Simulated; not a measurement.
# A CaO/NaF heterostructure: alignment and tunnelling

Is the second crystal in CaO/NaF a barrier for electrons, for holes, or both? The lead is CaO rock salt(001) and the layer set into it NaF rock salt(001), on a common net of side 3.323 Å (-2.7 % and +0.0 % against typed lattice constants near PBE's). Layer spacings come from each crystal relaxed along the normal on that net, and the joins take the mean spacing. The first steps treat the bulk crystals alone.

Method: PBE DFT, plane waves, PAW files, in the first sound run; inputs show where later runs differ.

## (1) Starting point

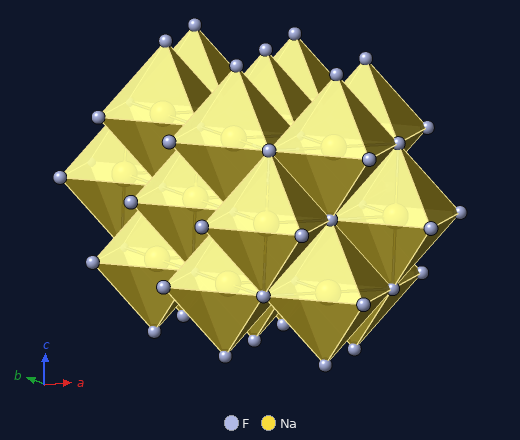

The cell as given, slightly off an axis (fluorine light blue, sodium yellow). 1×2×1 cells are drawn. This picture shows the conventional cell, with its axes. Some periodic images of atoms are drawn too.

## (2) Relaxing along the normal, strain -0.0001, crystal NaF rock salt(001)

The crystal is held to the common net and relaxed along the normal.

Input file input.yaml:

```yaml
crystal:
  lattice:
    - [3.323, 0.0, 0.0]
    - [0.0, 3.323, 0.0]
    - [0.0, 0.0, 4.7003978326]
  atoms:
    - { symbol: F, position: [0.0, 0.0, 0.0] }
    - { symbol: Na, position: [0.5, 0.5, 0.0] }
    - { symbol: F, position: [0.5, 0.5, 0.5] }
    - { symbol: Na, position: [0.0, 0.0, 0.5] }
kpoints:
  mp_grid: { grid: [8, 8, 6] }
scf:
  occupations: { method: fixed }
  max_iter: 120
hamiltonian:
  xc: pbe
output: {}
relax:
  f_tol: 0.01
  max_steps: 40
  cell: { fix: [a, b, angles] }
```

Launch:

```console
> dft run input.yaml --threads 4 --pin off --max-ram 10240MiB --backend cpu --events-out ev --progress --plain --runs-dir out
```

Numbers of over 12 decimals in the logs are rounded to 6 here.

Output:

```text
Engine: dft, x86_64-unknown-linux-gnu
Pseudopotentials: kind: paw
Pseudopotential: F, paw, valence charge 7, recommended cutoff 420 eV (normal), F.paw
Pseudopotential: Na, paw, valence charge 9, recommended cutoff 420 eV (normal), Na.paw
Functional definition: PBE
  parameter kappa = 0.804
  parameter beta = 0.066725
  exchange = pbe_x(kappa = kappa, mu = beta*pi^2/3)
  correlation = pbe_c(beta = beta)
Crystal: 4 atoms, lattice volume = 51.903 Å³
Basis set: ecut = 420 eV, 1023 PW (Γ), exchange–correlation on 48×48×64 points (8 copies of the dense FFT grid, shifted against one another)
Bands: 20, of which v1, the nominal top of the filled ones, is band 16 counted from 1 (15 counted from 0)
Symmetry: 32 space group operations
Space group: I4/mmm (ITA 139), of the structure as read, at distance tolerance 3.7e-5 Å
k-points: 60 of 384
Non-local potential: F, projectors of the file, l = 0: 2, l = 1: 2, l = 2: 1
Non-local potential: Na, projectors of the file, l = 0: 3, l = 1: 2, l = 2: 1
PAW form: soft (Blöchl's): semilocal exchange-correlation on the pseudo side does not see the compensation charge
PAW one-centre angular grid: F, 110 points (default); XC on 64 Gauss nodes
PAW one-centre angular grid: Na, 110 points (default); XC on 64 Gauss nodes
Initial density: superposition of atomic densities (neutral atoms: chi_scale 0, normalization atom), corrected by the library's trained network
Initial wavefunctions: pseudopotential atomic-orbital guess
Functional: x = pbe(κ = 0.804, μ = 0.219515), c = pbe(β = 0.066725)
SCF iter   1: F=—  HF=-4594.863252 eV  |F-HF|=—  |Δ(HF+E_count)|=         —  Δρ=5.15e-4  dr2=4.79e-5  ethr=1.77e-3  ⟨swp⟩=4.4  Hψ=4686  notcnv=0  defer=105
preconditioner: auto → none  [insulator: Δε(μ)=6.088 eV  Ē_g=23.066 eV  n_scr=14 (ndim 8)  ℏωp=27.3 eV  f_vac=0.128  ε∞_Penn≈2.4]
SCF iter   2: F=—  HF=-4594.862318 eV  |F-HF|=—  |Δ(HF+E_count)|=   9.35e-4  Δρ=2.90e-4  dr2=2.21e-5  ethr=1.50e-7  ⟨swp⟩=2.1  Hψ=2768  notcnv=0  defer=118
SCF iter   3: F=—  HF=-4594.862354 eV  |F-HF|=—  |Δ(HF+E_count)|=   3.66e-5  Δρ=1.33e-4  dr2=2.30e-6  ethr=6.92e-8  ⟨swp⟩=2.0  Hψ=1589  notcnv=0  defer=118
SCF iter   4: F=—  HF=-4594.862382 eV  |F-HF|=—  |Δ(HF+E_count)|=   2.73e-5  Δρ=4.36e-5  dr2=4.80e-7  ethr=7.18e-9  ⟨swp⟩=2.0  Hψ=2160  notcnv=0  defer=119
iter 5 did not close the SCF: its close was put off for the readings that it lacked (scf_convergence_deferred on its scf_iter line)
SCF iter   5: F=-4594.862385 eV  HF=-4594.862385 eV  |F-HF|=1.51e-8  |Δ(HF+E_count)|=   2.98e-6  Δρ=9.96e-6  dr2=1.99e-8  ethr=1.50e-9  ⟨swp⟩=2.1  Hψ=2014  notcnv=0  defer=120
SCF iter   6: F=-4594.862385 eV  HF=-4594.862385 eV  |F-HF|=5.91e-11  |Δ(HF+E_count)|=   1.09e-9  Δρ=1.98e-6  dr2=6.93e-10  ethr=6.21e-11  ⟨swp⟩=2.0  Hψ=3599  notcnv=0
SCF 1 converged in 6 iterations: F = -4594.862385 eV  dr2 = 6.93e-10
  greatest PAW one-centre occupation: 0.999 electrons in one spin orbital (limit 2), on the Na atom at site 3 (counted from 0), in its partial waves of l = 0
relax step   1: F+E_penalty+E_count = -4594.86238468 eV  Δ(F+E_penalty+E_count) = +0.000e0 eV  max|allowed force component| = 3.579e-29 eV/Å  Δτ_max = 0.0000 Å  P = +0.042 GPa  Ω = 51.903 Å³  fix = [a, b, alpha, beta, gamma]  reactions: a +0.047, b +0.047 GPa  (6 SCF iters, dr2 threshold 1.00e-7 eV, accepted)
Initial density: handed on by an earlier stage of this run
Initial wavefunctions: pseudopotential atomic-orbital guess (no wavefunctions were taken with the density)
iter 1 solved again at ethr=2.05e-8 eV; its pass at ethr=3.10e-3 eV (dr2=6.56e-6 eV) is discarded
SCF iter   1: F=—  HF=-4594.862659 eV  |F-HF|=—  |Δ(HF+E_count)|=         —  Δρ=3.81e-5  dr2=2.73e-7  ethr=2.05e-8  ⟨swp⟩=3.0  Hψ=8007  notcnv=0  defer=116
preconditioner: auto → none  [insulator: Δε(μ)=6.092 eV  Ē_g=23.066 eV  n_scr=14 (ndim 8)  ℏωp=27.3 eV  f_vac=0.133  ε∞_Penn≈2.4]
SCF iter   2: F=—  HF=-4594.862385 eV  |F-HF|=—  |Δ(HF+E_count)|=   2.74e-4  Δρ=3.52e-5  dr2=3.61e-7  ethr=8.53e-10  ⟨swp⟩=3.0  Hψ=2440  notcnv=0  defer=60
SCF iter   3: F=—  HF=-4594.862385 eV  |F-HF|=—  |Δ(HF+E_count)|=   6.87e-8  Δρ=1.41e-5  dr2=4.03e-8  ethr=8.53e-10  ⟨swp⟩=2.0  Hψ=1525  notcnv=0  defer=60
SCF iter   4: F=—  HF=-4594.862385 eV  |F-HF|=—  |Δ(HF+E_count)|=   1.45e-8  Δρ=9.79e-6  dr2=1.85e-8  ethr=1.26e-10  ⟨swp⟩=1.0  Hψ=1200  notcnv=0  defer=60
SCF iter   5: F=—  HF=-4594.862385 eV  |F-HF|=—  |Δ(HF+E_count)|=   8.62e-9  Δρ=7.12e-6  dr2=9.51e-9  ethr=5.80e-11  ⟨swp⟩=1.0  Hψ=1200  notcnv=0  defer=60
SCF iter   6: F=—  HF=-4594.862385 eV  |F-HF|=—  |Δ(HF+E_count)|=   1.00e-8  Δρ=2.28e-6  dr2=9.84e-10  ethr=2.97e-11  ⟨swp⟩=2.9  Hψ=2089  notcnv=0  defer=61
SCF iter   7: F=—  HF=-4594.862385 eV  |F-HF|=—  |Δ(HF+E_count)|=  7.63e-10  Δρ=1.26e-6  dr2=2.99e-10  ethr=3.08e-12  ⟨swp⟩=2.0  Hψ=1792  notcnv=0  defer=61
SCF iter   8: F=—  HF=-4594.862385 eV  |F-HF|=—  |Δ(HF+E_count)|=  2.77e-10  Δρ=5.28e-7  dr2=5.25e-11  ethr=1.00e-12  ⟨swp⟩=2.4  Hψ=2011  notcnv=0  defer=61
SCF iter   9: F=-4594.862385 eV  HF=-4594.862385 eV  |F-HF|=2.73e-12  |Δ(HF+E_count)|=  5.18e-11  Δρ=1.77e-7  dr2=5.88e-12  ethr=1.00e-12  ⟨swp⟩=3.7  Hψ=3458  notcnv=0
SCF 2 converged in 9 iterations: F = -4594.862385 eV  dr2 = 5.88e-12
relax step   2: F+E_penalty+E_count = -4594.86238468 eV  Δ(F+E_penalty+E_count) = -4.184e-10 eV  max|allowed force component| = 6.365e-29 eV/Å  Δτ_max = 0.0000 Å  P = +0.042 GPa  Ω = 51.903 Å³  fix = [a, b, alpha, beta, gamma]  reactions: a +0.047, b +0.047 GPa  stress off target by 3.34e-2 GPa on what of the cell is left free  SCF on the basis re-selected at this cell (its energy is not comparable with the rows above)  (9 SCF iters)
basis re-selected at this cell: Δ(F+E_penalty+E_count) = -4.184e-10 eV, ΔP = -0.000 GPa vs the last step (what re-selecting the basis moved, of the pressure what is left beyond the Pulay correction that the steps carried, after the strain that the cell walked since its last selection, with what the two solves' SCF thresholds leave and, on support functions, any second-order correction that the steps lacked; it is no  [...]
SCF converged after 9 iterations
Free energy (F): -4594.862385 eV
Harris-Foulkes:  -4594.862385 eV  (|F-HF|=2.73e-12)
Internal energy: -4594.862385 eV  (E = F + TS)
E sigma→0 (E₀):  -4594.862385 eV
Fermi energy:    0.714147 eV
--- Per-component energies (eV) ---
  E_band       = -478.058995
  E_kinetic    = 657.604426
  E_local      = -3437.371407  (includes V_loc(G=0)·N_el)
  E_nonlocal   = 377.185799
  E_hartree    = 1221.939447
  E_xc         = -240.161245
  E_vxc        = -308.032936  (∫ρ·V_xc dr)
  E_paw        = -927.177142  (= ΣΔE_a)
  E_vpaw       = -211.327954  (= ΣTr[D̂ρ^β])
  E_aug_tail   = 0.004210  (compensation charges beyond the density's cutoff)
  E_ewald      = -2246.886473
  E_smearing   = -0.000000  (= −TS)
  E_closure    = 0.000000  (closes the sum)
  Σ components = -4594.862385   (vs F -4594.862385, Δ=0.00e0)
--- Forces (eV/Å), atoms counted from 1 ---
  atom   1  F     -0.00000000    -0.00000000     0.00000000
  atom   2  Na    -0.00000000    -0.00000000     0.00000000
  atom   3  F     -0.00000000    -0.00000000     0.00000000
  atom   4  Na    -0.00000000    -0.00000000    -0.00000000
  max |Σ_I F_I| component: 5.42e-28 eV/Å
--- Stress (GPa, compression-positive) ---
        0.046707       0.000000      -0.000000
        0.000000       0.046707       0.000000
       -0.000000       0.000000       0.033396
  P = ⅓ Tr σ = 0.0423 GPa (0.423 kbar)
--- Relaxed structure (1 steps of the walk, 1 accepted, 1 SCFs on fresh bases) ---
  F+E_penalty+E_count = -4594.86238468 eV   max|allowed force component| = 6.365e-29 eV/Å   (the final SCF, on the basis selected at the relaxed cell)
  cell:  # Å, volume = 51.9033 Å³
    - [3.323, 0.0, 0.0]
    - [0.0, 3.323, 0.0]
    - [0.0, 0.0, 4.7003978326]
  atoms:
    - { symbol: F, position: [0.0, 0.0, 0.0] }
    - { symbol: Na, position: [0.500000, 0.500000, 0.0] }
    - { symbol: F, position: [0.500000, 0.500000, 0.500000] }
    - { symbol: Na, position: [0.0, 0.0, 0.500000] }
```

Run time: 1.3 s. Hardware: 4 threads of Intel Xeon 6975P-C (Granite Rapids), shared host; peak memory 0.43 GiB; 4.3 s of CPU time.

Little changed from the start: no atom moved by 0.005 Å and no cell edge by 0.1 %.

Numbers from this step:

* free energy: -4594.8624 eV
* Fermi energy: 0.7141 eV
* pressure: 0.04227 GPa

## (3) Band edges, strain -0.0001, crystal NaF rock salt(001)

The band edges of this cell are searched, off the mesh as well.

input.yaml, the sections that differ from step 2:

```yaml
kpoints:
  mp_grid: { grid: [8, 8, 6] }
  band_path: { path: [VBM, CBM], npoints: 24 }
output:
  eigenvalues: true
checkpoint:
  write: NaF.run
  compress: false
  write_wavefunctions: false
# crystal, scf, hamiltonian: as in step 2
# relax: removed
```

Output:

```text
[...]
Crystal: 4 atoms, lattice volume = 51.903 Å³
Basis set: ecut = 420 eV, 1023 PW (Γ)
Bands: 20, of which v1, the nominal top of the filled ones, is band 16 counted from 1 (15 counted from 0)
Symmetry: 32 space group operations
[...]
k-points: 60 of 384
[...]
SCF iter   1: F=—  HF=-4594.863278 eV  |F-HF|=—  |Δ(HF+E_count)|=         —  Δρ=5.17e-4  dr2=4.87e-5  ethr=1.77e-3  ⟨swp⟩=4.4  Hψ=4687  notcnv=0  defer=106
[...]
SCF iter   6: F=-4594.862681 eV  HF=-4594.862681 eV  |F-HF|=1.11e-10  |Δ(HF+E_count)|=   3.05e-9  Δρ=1.51e-6  dr2=3.92e-10  ethr=3.84e-11  ⟨swp⟩=4.1  Hψ=4842  notcnv=0
SCF 1 converged in 6 iterations: F = -4594.862681 eV  dr2 = 3.92e-10
[...]
NSCF: frozen V_eff on 40 k-points
[...]
SCF converged after 6 iterations
Free energy (F): -4594.862681 eV
[...]
Internal energy: -4594.862681 eV  (E = F + TS)
E sigma→0 (E₀):  -4594.862681 eV
Fermi energy:    0.713896 eV
[...]
--- Band table (eV; the first three rows and the last of 60) ---
  k-point 0: bands = [... 12 lower, 0.3305, 0.7130, 0.7139, 0.7139, 6.8059, 13.5211, 13.8873, 13.9248]
  k-point 1: bands = [... 12 lower, 0.3539, 0.5564, 0.6857, 0.6857, 7.1282, 12.0802, 14.0720, 15.4754]
  k-point 2: bands = [... 12 lower, 0.4194, 0.4194, 0.6107, 0.6107, 7.9807, 10.5593, 14.6245, 16.7969]
  k-point 59: bands = [... 12 lower, -0.1107, -0.1107, 0.1791, 0.1791, 13.6600, 13.6600, 13.6600, 13.6600]
```

Run time: 1.3 s. Hardware: 4 threads; peak memory 0.4 GiB.

Numbers from this step:

| Item | Value |
| --- | --- |
| free energy | -4594.8627 eV |
| Fermi energy | 0.7139 eV |
| gap on the k-mesh | 6.092 eV |
| gap on path | 6.092 eV, by band count; negative where bands overlap |
| edge places on path | 0, 0 1/A along the path |

Levels at VBM (eV): -1.21, -0.38, -0.38, 0.00, 0.00, 0.00, 6.09.

The searched edges give 6.09 eV, as on the mesh.

## (4) Relaxing along the normal, strain -0.027, crystal CaO rock salt(001)

System of this step: CaO. Symmetry: I4/mmm, No. 139, tetragonal system. Conventional cell: a = 3.323 Å, b = 3.323 Å, c = 4.921 Å, α = 90.00°, β = 90.00°, γ = 90.00°. Nearest to O lie 6 Ca at 2.35 to 2.46 Å. Nearest to Ca lie 6 O at 2.35 to 2.46 Å. Farther neighbours and most contacts between anions are not listed.

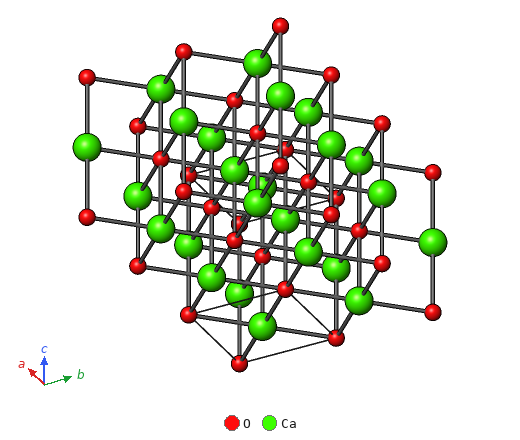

The cell of this step (oxygen red, calcium green). 3×2×1 cells are drawn. Some periodic images of atoms are drawn too.

The crystal is held to the common net and relaxed along the normal.

Input file input.yaml:

```yaml
crystal:
  lattice:
    - [3.323, 0.0, 0.0]
    - [0.0, 3.323, 0.0]
    - [0.0, 0.0, 4.9213978326]
  atoms:
    - { symbol: O, position: [0.0, 0.0, 0.0] }
    - { symbol: Ca, position: [0.5, 0.5, 0.0] }
    - { symbol: O, position: [0.5, 0.5, 0.5] }
    - { symbol: Ca, position: [0.0, 0.0, 0.5] }
kpoints:
  mp_grid: { grid: [8, 8, 6] }
scf:
  occupations: { method: fixed }
  max_iter: 120
hamiltonian:
  xc: pbe
output: {}
relax:
  f_tol: 0.01
  max_steps: 40
  cell: { fix: [a, b, angles] }
```

Output:

```text
[...]
Crystal: 4 atoms, lattice volume = 54.344 Å³
Basis set: ecut = 420 eV, 1073 PW (Γ), exchange–correlation on 48×48×72 points (8 copies of the dense FFT grid, shifted against one another)
Bands: 20, of which v1, the nominal top of the filled ones, is band 16 counted from 1 (15 counted from 0)
Symmetry: 32 space group operations
[...]
k-points: 60 of 384
[...]
SCF iter   1: F=—  HF=-4775.379352 eV  |F-HF|=—  |Δ(HF+E_count)|=         —  Δρ=7.37e-4  dr2=1.37e-4  ethr=1.77e-3  ⟨swp⟩=4.0  Hψ=5464  notcnv=0  defer=78
[...]
SCF iter   7: F=-4775.379415 eV  HF=-4775.379415 eV  |F-HF|=1.44e-8  |Δ(HF+E_count)|=   2.83e-7  Δρ=5.22e-6  dr2=1.69e-8  ethr=3.13e-10  ⟨swp⟩=3.0  Hψ=4264  notcnv=0
SCF 1 converged in 7 iterations: F = -4775.379415 eV  dr2 = 1.69e-8
[...]
relax step   1: F+E_penalty+E_count = -4775.37941470 eV  Δ(F+E_penalty+E_count) = +0.000e0 eV  max|allowed force component| = 2.581e-29 eV/Å  Δτ_max = 0.0000 Å  P = +4.718 GPa  Ω = 54.344 Å³  fix = [a, b, alpha, beta, gamma]  reactions: a +7.261, b +7.261 GPa  (7 SCF iters, dr2 threshold 1.00e-7 eV, accepted)
Crystal: 4 atoms, lattice volume = 54.257 Å³
[...]
SCF iter   3: F=-4775.379761 eV  HF=-4775.379761 eV  |F-HF|=1.31e-8  |Δ(HF+E_count)|=   8.06e-8  Δρ=7.67e-6  dr2=1.40e-8  ethr=1.05e-9  ⟨swp⟩=2.3  Hψ=4713  notcnv=0
SCF 2 converged in 3 iterations: F = -4775.379761 eV  dr2 = 1.40e-8
relax step   2: F+E_penalty+E_count = -4775.37976118 eV  Δ(F+E_penalty+E_count) = -3.465e-4 eV  max|allowed force component| = 3.106e-29 eV/Å  Δτ_max = 0.0000 Å  P = +4.891 GPa  Ω = 54.257 Å³  energy of the carried Pulay correction = +2.287e-4 eV  fix = [a, b, alpha, beta, gamma]  reactions: a +7.369, b +7.369 GPa  (3 SCF iters, dr2 threshold 3.36e-7 eV, accepted)
Crystal: 4 atoms, lattice volume = 54.238 Å³
[...]
SCF iter   4: F=-4775.379814 eV  HF=-4775.379814 eV  |F-HF|=1.53e-9  |Δ(HF+E_count)|=   1.18e-8  Δρ=3.20e-6  dr2=3.27e-9  ethr=3.30e-11  ⟨swp⟩=2.5  Hψ=4221  notcnv=0
SCF 3 converged in 4 iterations: F = -4775.379814 eV  dr2 = 3.27e-9
relax step   3: F+E_penalty+E_count = -4775.37981437 eV  Δ(F+E_penalty+E_count) = -5.319e-5 eV  max|allowed force component| = 4.270e-29 eV/Å  Δτ_max = 0.0000 Å  P = +4.928 GPa  Ω = 54.238 Å³  energy of the carried Pulay correction = +2.781e-4 eV  fix = [a, b, alpha, beta, gamma]  reactions: a +7.392, b +7.392 GPa  (4 SCF iters, dr2 threshold 1.06e-8 eV, accepted)
[...]
SCF iter   1: F=—  HF=-4775.379543 eV  |F-HF|=—  |Δ(HF+E_count)|=         —  Δρ=1.69e-5  dr2=2.78e-8  ethr=1.11e-6  ⟨swp⟩=2.3  Hψ=8195  notcnv=0  defer=115
eigensolver tolerance schedule: the retry pair's looser diagonalisation over-reported the residual by 12805.68 of it (diagonalisation noise at an unbounded share of the residual, at the tolerance the schedule requests for it); recorded, not acted on — ethr = c·dr2/N_el stays at c = 1.0e-1
[...]
SCF iter   2: F=—  HF=-4775.379556 eV  |F-HF|=—  |Δ(HF+E_count)|=   1.37e-5  Δρ=9.30e-6  dr2=7.91e-9  ethr=8.68e-11  ⟨swp⟩=3.1  Hψ=2833  notcnv=0  defer=80
[...]
SCF iter   5: F=-4775.379556 eV  HF=-4775.379556 eV  |F-HF|=4.73e-11  |Δ(HF+E_count)|=  3.29e-10  Δρ=3.44e-7  dr2=1.26e-11  ethr=1.00e-12  ⟨swp⟩=3.1  Hψ=4857  notcnv=0
SCF 4 converged in 5 iterations: F = -4775.379556 eV  dr2 = 1.26e-11
relax step   4: F+E_penalty+E_count = -4775.37955640 eV  Δ(F+E_penalty+E_count) = +2.580e-4 eV  max|allowed force component| = 9.811e-30 eV/Å  Δτ_max = 0.0000 Å  P = +4.919 GPa  Ω = 54.238 Å³  fix = [a, b, alpha, beta, gamma]  reactions: a +7.386, b +7.386 GPa  stress off target by 1.67e-2 GPa on what of the cell is left free  SCF on the basis re-selected at this cell (its energy is not comparable with the rows above)  (5 SCF iters)
basis re-selected at this cell: Δ(F+E_penalty+E_count) = +2.580e-4 eV, ΔP = -0.009 GPa vs the last step (what re-selecting the basis moved, of the pressure what is left beyond the Pulay correction that the steps carried, after the strain that the cell walked since its last selection, with what the two solves' SCF thresholds leave and, on support functions, any second-order correction that the steps lacked; it is no m [...]
SCF converged after 5 iterations
Free energy (F): -4775.379556 eV
[...]
Internal energy: -4775.379556 eV  (E = F + TS)
E sigma→0 (E₀):  -4775.379556 eV
Fermi energy:    7.991745 eV
[...]
--- Stress (GPa, compression-positive) ---
        7.386267       0.000000      -0.000000
        0.000000       7.386267      -0.000000
       -0.000000      -0.000000      -0.016668
  P = ⅓ Tr σ = 4.9186 GPa (49.186 kbar)
--- Relaxed structure (3 steps of the walk, 3 accepted, 1 SCFs on fresh bases) ---
[...]
cell:  # Å, volume = 54.2377 Å³
    - [3.323, 0, 0]
    - [0, 3.323, 0]
    - [0, 0, 4.911803]
  atoms:
    - { symbol: O, position: [0, 0, 0] }
    - { symbol: Ca, position: [0.500000, 0.500000, 0] }
    - { symbol: O, position: [0.500000, 0.500000, 0.500000] }
    - { symbol: Ca, position: [0, 0, 0.500000] }
```

Run time: 2.5 s. Hardware: 4 threads; peak memory 0.43 GiB.

Step by step:

```
step  energy less that of the first step (eV)  largest force component (eV/Å)  pressure (GPa)  volume (Å³)
   1                                   0.0000                          0.0000            4.72        54.34
   2                                  -0.0003                          0.0000            4.89        54.26
   3                                  -0.0004                          0.0000            4.93        54.24
  4*                                  -0.0001                          0.0000            4.92        54.24
```

Relaxation steps marked * repeat the geometry before them on a plane-wave basis chosen anew for their cell, so energy and pressure can jump there.

Forces are held to the 32 operations that the run works with; a distortion that breaks them can't arise in this run.

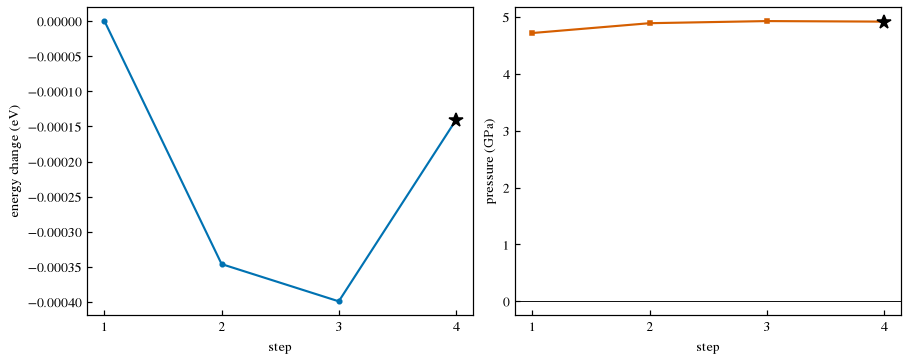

Energy and pressure along the relaxation. Stars mark steps on a basis chosen anew.

```
conventional cell, symmetrised  before  after  change
                         a (Å)   3.323  3.323  +0.0 %
                         b (Å)   3.323  3.323  +0.0 %
                         c (Å)   4.921  4.912  -0.2 %
              volume (Å³/atom)   13.59  13.56  -0.2 %
```

The relaxed structure:

```xyz
4
Lattice="3.3230 0.0000 0.0000 0.0000 3.3230 0.0000 0.0000 0.0000 4.9118" Properties=species:S:1:pos:R:3 pbc="T T T"
O     0.0000    0.0000    0.0000
Ca    1.6615    1.6615    0.0000
O     1.6615    1.6615    2.4559
Ca    0.0000    0.0000    2.4559
```

This step gave:

```yaml
free_energy: -4775.3796 eV
fermi_energy: 7.992 eV
pressure: 4.919 GPa
```

(Part 1 of 5 ends here.)

[Logs are printed without paths, hosts, clocks, repeated set-up lines and the standing remarks that a program may print on its own settings, such as how far it seeks lower states.]

[Hosts, paths, dates, database ids (printed as entryN), source tags and the programs' standing remarks are cut or masked in the printed files.]
